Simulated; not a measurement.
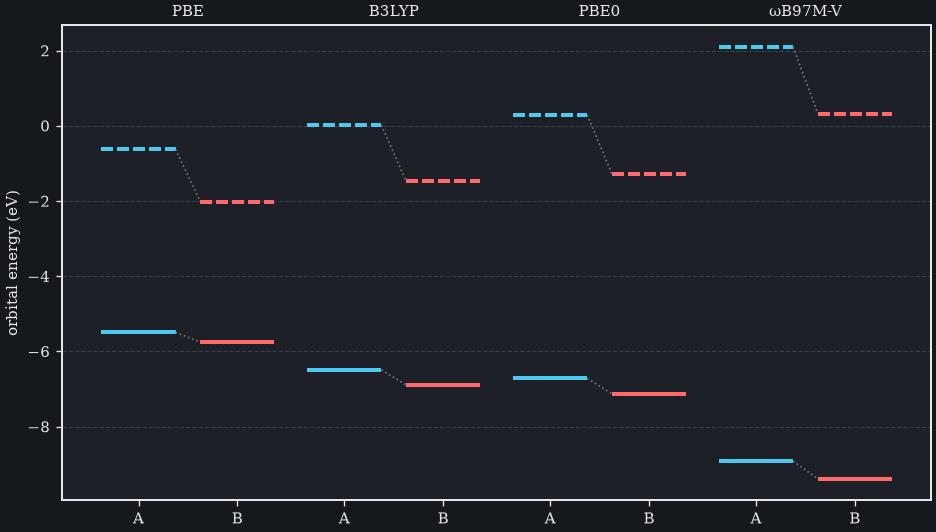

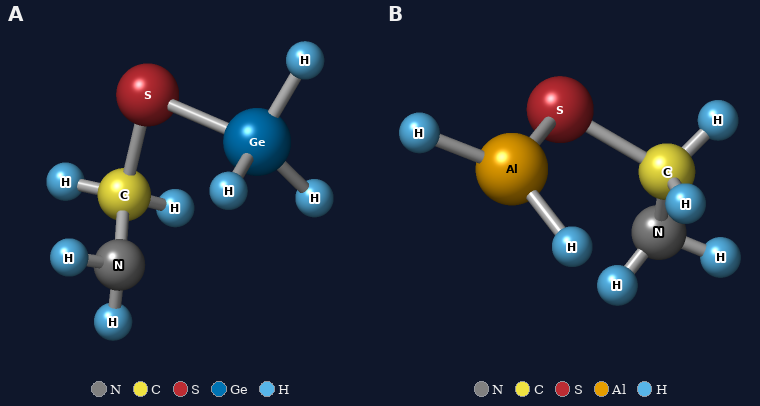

One change: A, CH₇GeNS (SMILES NC[S][GeH3]), becomes B, CH₆AlNS (SMILES NC[S][AlH2]). GeH₃ on S is replaced by AlH₂. HOMO (solid) and LUMO (dashed) computed in def2-TZVPP at PBE0-D4/def2-TZVP geometries, both minima by their frequencies, gas phase. Empty levels above zero depend strongly on the basis.

### What does the change do to HOMO and LUMO?

PBE: the HOMO falls by 0.26 eV, the LUMO falls by 1.39 eV, and the separation goes from 4.87 to 3.73 eV. B3LYP: the HOMO falls by 0.40 eV, the LUMO falls by 1.49 eV, and the separation goes from 6.51 to 5.42 eV. PBE0: the HOMO falls by 0.41 eV, the LUMO falls by 1.58 eV, and the separation goes from 7.01 to 5.84 eV. ωB97M-V: the HOMO falls by 0.47 eV, the LUMO falls by 1.77 eV, and the separation goes from 11.01 to 9.71 eV.

### Do the functionals agree on the effect?

They agree on the direction for both levels; the HOMO shift lies between −0.47 and −0.26 eV and the LUMO shift between −1.77 and −1.39 eV, while the separations themselves differ by up to 6.1 eV between functionals.

Caveats: one conformer of each flexible molecule.
